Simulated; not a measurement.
# I(V) of Ag(100) / 4.0 Å vacuum / Au(100), part 2 of 2

Do two unlike metals across vacuum rectify? Test case: Ag(100) / 4.0 Å vacuum / Au(100).

unnamed code; plane-wave DFT, LDA, PAW files; density and current solved under bias between two reservoirs (Landauer), atoms on ideal sites; PAW set soft_1 (the session's first sound run).

So far. Step 2 (Current against voltage): The biased cycles converged, and the potential of a lead differs from one period to the next by at most 191 meV, more than the few hundredths of an eV wanted.

## (4) The same junction, with changed settings

A repeat with a changed input, to see how far the result depends on it.

This step: plane-wave DFT, LDA, PAW files; density and current solved under bias between two reservoirs (Landauer), atoms on ideal sites; changed: scf.mixing.algorithm = "msr1", scf.mixing.beta = 0.2, hamiltonian.dispersion = "d4", crystal.symmetry = {"detect": false}; PAW set soft_1.

input.yaml

```yaml
crystal:
  lattice:
    - [2.8893797293, 0.0, 0.0]
    - [0.0, 2.8893797293, 0.0]
    - [0.0, 0.0, 62.817280045]
  atoms:
    - { symbol: Ag, position: [0.0, 0.0, 0.1114343059] }
    - { symbol: Ag, position: [0.5, 0.5, 0.1439587959] }
    - { symbol: Ag, position: [0.0, 0.0, 0.176483286] }
    - { symbol: Ag, position: [0.5, 0.5, 0.2090077761] }
    - { symbol: Ag, position: [0.0, 0.0, 0.2415322661] }
    - { symbol: Ag, position: [0.5, 0.5, 0.2740567562] }
    - { symbol: Ag, position: [0.0, 0.0, 0.3065812462] }
    - { symbol: Ag, position: [0.5, 0.5, 0.3391057363] }
    - { symbol: Ag, position: [0.0, 0.0, 0.3716302263] }
    - { symbol: Ag, position: [0.5, 0.5, 0.4041547164] }
    - { symbol: Ag, position: [0.0, 0.0, 0.4366792064] }
    - { symbol: Ag, position: [0.5, 0.5, 0.4692036965] }
    - { symbol: Au, position: [0.5, 0.5, 0.5328804427] }
    - { symbol: Au, position: [0.0, 0.0, 0.5652154656] }
    - { symbol: Au, position: [0.5, 0.5, 0.5975504884] }
    - { symbol: Au, position: [0.0, 0.0, 0.6298855113] }
    - { symbol: Au, position: [0.5, 0.5, 0.6622205341] }
    - { symbol: Au, position: [0.0, 0.0, 0.694555557] }
    - { symbol: Au, position: [0.5, 0.5, 0.7268905798] }
    - { symbol: Au, position: [0.0, 0.0, 0.7592256027] }
    - { symbol: Au, position: [0.5, 0.5, 0.7915606255] }
    - { symbol: Au, position: [0.0, 0.0, 0.8238956484] }
    - { symbol: Au, position: [0.5, 0.5, 0.8562306713] }
    - { symbol: Au, position: [0.0, 0.0, 0.8885656941] }
  symmetry: { detect: false }
kpoints:
  mp_grid: { grid: [7, 7, 1] }
hamiltonian:
  xc: lda
  dispersion: d4
  pseudopotentials: { kind: paw, paw: { folder: soft_1 }, xc_functional: pbe }
scf:
  occupations: { method: fermi_dirac, width: 0.1 }
  max_iter: 80
  mixing: { algorithm: msr1, beta: 0.2 }
output:
  current_voltage:
    leads: [[5, 7], [17, 19]]
    bias: [0.3, -0.3, 0.6, -0.6]
    kmesh: [14, 14]
    de: 0.036
    electrode_ends: [11, 12]
  write_potential: true
  write_density: true
  volumetric_format: npy
```

The run is started by

```console
> dft run input.yaml --threads 4 --pin off --max-ram 15360MiB --backend cpu --events-out ev --progress --plain --runs-dir out
```

Numbers of over 12 decimals in the logs are rounded to 6 here.

The log of the run:

```text
Warning: the engine holds no damping parameters fitted to this dispersion correction and functional, so the run takes those fitted to pbe (hamiltonian.dispersion, under Limitations)
[...]
Crystal: 24 atoms, lattice volume = 524.431 Å³
Basis set: ecut = 420 eV, 10197 PW (Γ)
Bands: 274, of which v1, the nominal top of the filled ones, is band 228 counted from 1 (227 counted from 0)
Symmetry: 1 space group operations
k-points: 25 of 49 (time reversal used)
[...]
SCF iter   1: F=—  HF=-243915.344801 eV  |F-HF|=—  |Δ(HF+E_count)|=         —  Δρ=7.18e-2  dr2=9.63e1  ethr=3.10e-3  ⟨swp⟩=5.7  Hψ=24405  notcnv=0  defer=346
[...]
SCF iter  11: F=-243906.417753 eV  HF=-243906.417753 eV  |F-HF|=1.08e-8  |Δ(HF+E_count)|=   1.74e-7  Δρ=1.50e-6  dr2=1.44e-8  ethr=2.19e-11  ⟨swp⟩=13.8  Hψ=32522  notcnv=0
SCF 1 converged in 11 iterations: F = -243906.417753 eV  dr2 = 1.44e-8
[...]
bias +0 V, iteration  1: dr2 1.12e-1 eV, mean Fermi level 13.2711 eV
bias +0 V, iteration  2: dr2 6.79e-2 eV, mean Fermi level 13.2724 eV
bias +0 V, iteration  3: dr2 2.28e-3 eV, mean Fermi level 13.2727 eV
bias +0 V, iteration  4: dr2 1.77e-4 eV, mean Fermi level 13.2717 eV
bias +0 V, iteration  5: dr2 2.80e-4 eV, mean Fermi level 13.2705 eV
bias +0 V, iteration  6: dr2 1.28e-5 eV, mean Fermi level 13.2706 eV
bias +0 V, iteration  7: dr2 1.00e-6 eV, mean Fermi level 13.2706 eV
bias +0 V, iteration  8: dr2 2.59e-7 eV, mean Fermi level 13.2705 eV
bias +0 V, iteration  9: dr2 4.91e-8 eV, mean Fermi level 13.2704 eV
bias +0.3 V, iteration  1: dr2 8.89e0 eV, mean Fermi level 13.2853 eV
bias +0.3 V, iteration  2: dr2 1.59e0 eV, mean Fermi level 13.2752 eV
bias +0.3 V, iteration  3: dr2 2.35e-4 eV, mean Fermi level 13.2725 eV
bias +0.3 V, iteration  4: dr2 5.27e-5 eV, mean Fermi level 13.2720 eV
bias +0.3 V, iteration  5: dr2 1.67e-5 eV, mean Fermi level 13.2722 eV
bias +0.3 V, iteration  6: dr2 6.87e-7 eV, mean Fermi level 13.2721 eV
bias +0.3 V, iteration  7: dr2 7.69e-8 eV, mean Fermi level 13.2721 eV
bias -0.3 V, iteration  1: dr2 6.48e-4 eV, mean Fermi level 13.2704 eV
bias -0.3 V, iteration  2: dr2 6.20e-5 eV, mean Fermi level 13.2714 eV
bias -0.3 V, iteration  3: dr2 2.42e-6 eV, mean Fermi level 13.2717 eV
bias -0.3 V, iteration  4: dr2 3.48e-6 eV, mean Fermi level 13.2719 eV
bias -0.3 V, iteration  5: dr2 5.17e-8 eV, mean Fermi level 13.2719 eV
bias +0.6 V, iteration  1: dr2 1.01e-2 eV, mean Fermi level 13.2708 eV
bias +0.6 V, iteration  2: dr2 3.49e-5 eV, mean Fermi level 13.2714 eV
bias +0.6 V, iteration  3: dr2 1.01e-5 eV, mean Fermi level 13.2717 eV
bias +0.6 V, iteration  4: dr2 1.24e-5 eV, mean Fermi level 13.2721 eV
bias +0.6 V, iteration  5: dr2 7.29e-8 eV, mean Fermi level 13.2719 eV
bias -0.6 V, iteration  1: dr2 2.23e-3 eV, mean Fermi level 13.2712 eV
bias -0.6 V, iteration  2: dr2 3.13e-4 eV, mean Fermi level 13.2718 eV
bias -0.6 V, iteration  3: dr2 1.62e-5 eV, mean Fermi level 13.2722 eV
bias -0.6 V, iteration  4: dr2 3.35e-7 eV, mean Fermi level 13.2723 eV
bias -0.6 V, iteration  5: dr2 2.40e-8 eV, mean Fermi level 13.2724 eV
transmission: 320 of 3200 steps passed
transmission: 640 of 3200 steps passed
[...]
transmission: 3200 of 3200 steps passed
[...]
SCF converged after 11 iterations
Free energy (F): -243906.417753 eV
[...]
Internal energy: -243906.233211 eV  (E = F + TS)
E sigma→0 (E₀):  -243906.325482 eV
Entropy (-TS):   -0.184542 eV (-7.689 meV/atom)
Fermi energy:    13.255603 eV
[...]
--- Band table (eV; the first three rows and the last of 25) ---
  k-point 0: bands = [... 224 lower, 11.2671, 11.3656, 11.3656, 11.4938, 11.5531, 11.5690, 11.6137, 11.6137, ... 42 higher]
  k-point 1: bands = [... 224 lower, 11.2967, 11.3644, 11.3848, 11.4501, 11.5102, 11.5853, 11.6484, 11.6616, ... 42 higher]
  k-point 2: bands = [... 224 lower, 11.3836, 11.4319, 11.5469, 11.5631, 11.6783, 11.8478, 12.5871, 12.7898, ... 42 higher]
  k-point 24: bands = [... 224 lower, 12.7121, 12.8170, 13.2476, 13.3284, 13.8683, 13.9757, 14.4211, 14.4780, ... 42 higher]
--- Current–voltage curve ---
[...]
electrodes : end at 29.47 and 33.47 Å
  density    : 287 bands, filled at a thermal energy of 1.000e-1 eV; current at 300 K
[...]
-0.3    -5.7174e-6          -5.8461e-6           -5.7159e-6      7.3638e-11     -0.234          -5.58e-3          186.2   5
[...]
-0.6    -1.1471e-5          -1.1722e-5           -1.1474e-5      1.9462e-10     -0.466          -1.11e-2          181.8   5
  At 0 V the conductance is 1.9125e-5 S, 2.2909e14 S/m².
```

The job ended after 17 min (4 threads of Intel Xeon Platinum 8488C (Sapphire Rapids), shared host; peak memory 5.4 GiB).

Numbers from this step:

```
free energy             : -243906.4178 eV
energy at zero smearing : -243906.3255 eV
voltage drop at 0.6 V   : 0.4712 V
```

Cell area 8.349 Å². Current through one cell, I against bias:

| bias (V) | current through one cell, I (μA) |
| --- | --- |
| -0.600 | -11.5 |
| -0.300 | -5.72 |
| 0.000 | 0 |
| 0.300 | 5.71 |
| 0.600 | 11.3 |

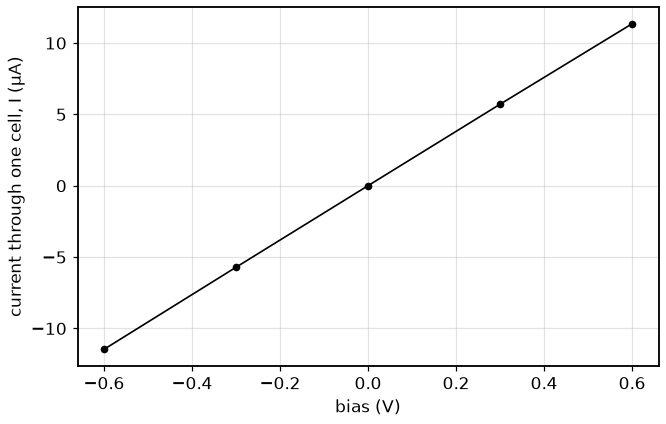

Current through one cell, I, plotted against bias.

Curves for up to five of the biases; the window between the two Fermi levels is ±V/2. Transmission per spin, zone mean against energy, zero at the mean Fermi level; read off at these points:

| energy (eV) | 0 V | 0.3 V | -0.3 V | 0.6 V | -0.6 V |
| --- | --- | --- | --- | --- | --- |
| -0.576 | - | - | - | 0.202 | 0.206 |
| -0.468 | - | - | - | 0.210 | 0.214 |
| -0.360 | - | 0.217 | 0.220 | 0.220 | 0.220 |
| -0.252 | 0.227 | 0.225 | 0.226 | 0.224 | 0.229 |
| -0.144 | 0.235 | 0.234 | 0.236 | 0.233 | 0.229 |
| -0.036 | 0.244 | 0.243 | 0.246 | 0.242 | 0.241 |
| 0.000 | 0.247 | 0.246 | 0.248 | 0.248 | 0.246 |
| 0.036 | 0.250 | 0.249 | 0.246 | 0.243 | 0.249 |
| 0.144 | 0.252 | 0.247 | 0.258 | 0.256 | 0.258 |
| 0.252 | 0.261 | 0.259 | 0.268 | 0.266 | 0.268 |
| 0.360 | - | 0.276 | 0.284 | 0.278 | 0.278 |
| 0.468 | - | - | - | 0.284 | 0.285 |
| 0.576 | - | - | - | 0.294 | 0.297 |

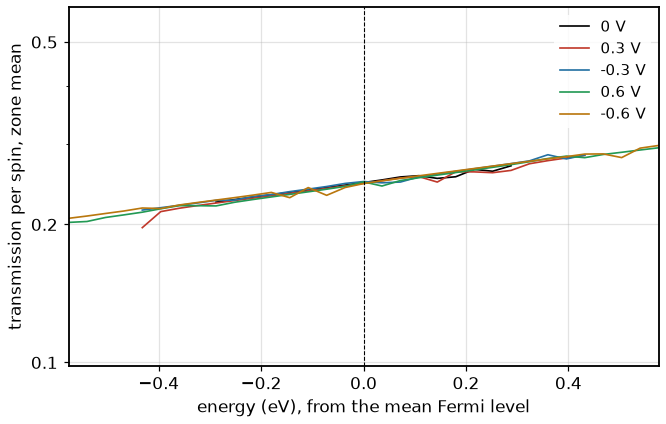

Transmission per spin, zone mean against energy.

Open channels of the leads at 0 V, zone mean against energy, zero at the Fermi level:

| energy (eV) | channels left | channels right |
| --- | --- | --- |
| -0.288 | 0.923 | 0.862 |
| -0.252 | 0.923 | 0.862 |
| -0.216 | 0.923 | 0.883 |
| -0.180 | 0.903 | 0.903 |
| -0.144 | 0.883 | 0.903 |
| -0.108 | 0.883 | 0.903 |
| -0.072 | 0.883 | 0.903 |
| -0.036 | 0.923 | 0.944 |
| 0.000 | 0.923 | 0.944 |
| 0.036 | 0.923 | 0.944 |
| 0.072 | 0.923 | 0.944 |
| 0.108 | 0.923 | 0.944 |
| 0.144 | 0.883 | 0.944 |
| 0.180 | 0.883 | 0.985 |
| 0.216 | 0.923 | 0.985 |
| 0.252 | 0.923 | 0.944 |
| 0.288 | 0.944 | 0.985 |

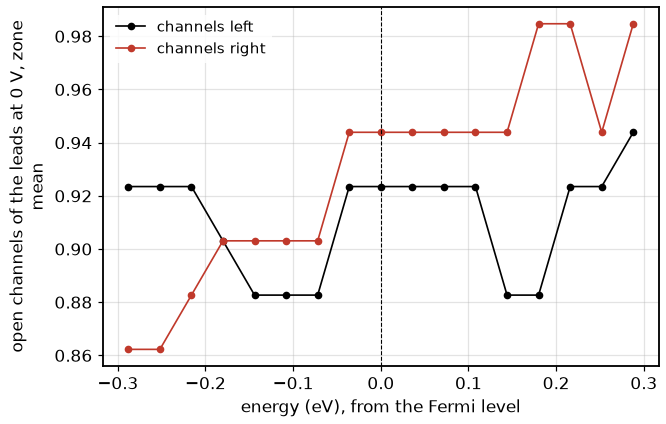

Open channels of the leads at 0 V, zone mean against energy.

The Hartree potential energy less that at 0 V, planar mean by z:

| z (Å) | 0.3 V (eV) | -0.3 V (eV) | 0.6 V (eV) | -0.6 V (eV) |
| --- | --- | --- | --- | --- |
| 0 | -0.00226 | -0.0064 | 1.8e-4 | -0.00934 |
| 5 | 0.129 | -0.134 | 0.271 | -0.273 |
| 10 | 0.143 | -0.144 | 0.291 | -0.291 |
| 15 | 0.126 | -0.127 | 0.258 | -0.258 |
| 20 | 0.122 | -0.118 | 0.242 | -0.235 |
| 25 | 0.119 | -0.117 | 0.236 | -0.234 |
| 30 | 0.116 | -0.113 | 0.230 | -0.228 |
| 35 | -0.113 | 0.114 | -0.229 | 0.225 |
| 40 | -0.116 | 0.119 | -0.234 | 0.236 |
| 45 | -0.120 | 0.121 | -0.243 | 0.242 |
| 50 | -0.136 | 0.135 | -0.278 | 0.276 |
| 55 | -0.143 | 0.145 | -0.293 | 0.296 |
| 60 | -0.0767 | 0.0696 | -0.154 | 0.147 |

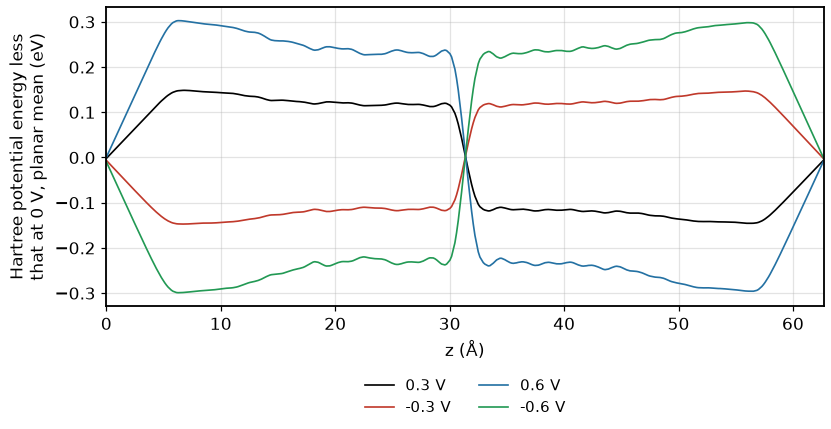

Hartree potential energy less that at 0 V, planar mean against z.

The conductance at 0 V is unchanged within 0.05 %.

## (5) What came out

- conductance at 0 V: 2.3e14 S/m²
- current density at -0.6 V: -1.37e14 A/m²
- current density at -0.3 V: -6.85e13 A/m²
- current density at 0.3 V: 6.84e13 A/m²
- current density at 0.6 V: 1.36e14 A/m²
- voltage drop at 0.6 V: 0.471 V

In words: The junction passes 1.4e14 A/m² at 0.6 V and has a conductance of 2.3e14 S/m² at 0 V. With 0.25 G0 per surface cell the junction lies between tunnelling and contact. 78.5 % of the bias falls between the cuts in the two leads at 0.6 V, the rest at the reservoirs. From 0.3 to 0.6 V in size, I/V changes by a factor of 0.99 on the positive branch (near linear) and 1.0 on the negative one (near linear). At ±0.6 V the two directions differ by 1.1 % (1.0 % on the half mesh), too little to show a rectification. The leads' potential fails to repeat by up to 191 meV, more than the few hundredths of an eV wanted. On every other k-point the current differs by up to 2.6 % (at 0.3 V), a sign, though no proof, that the mesh serves. Spin-orbit coupling is left out, which matters for Au.

[Logs are printed without paths, hosts, clocks, repeated set-up lines and the standing remarks that a program may print on its own settings, such as how far it seeks lower states.]

[Hosts, paths, dates, database ids (printed as entryN), source tags and the programs' standing remarks are cut or masked in the printed files.]
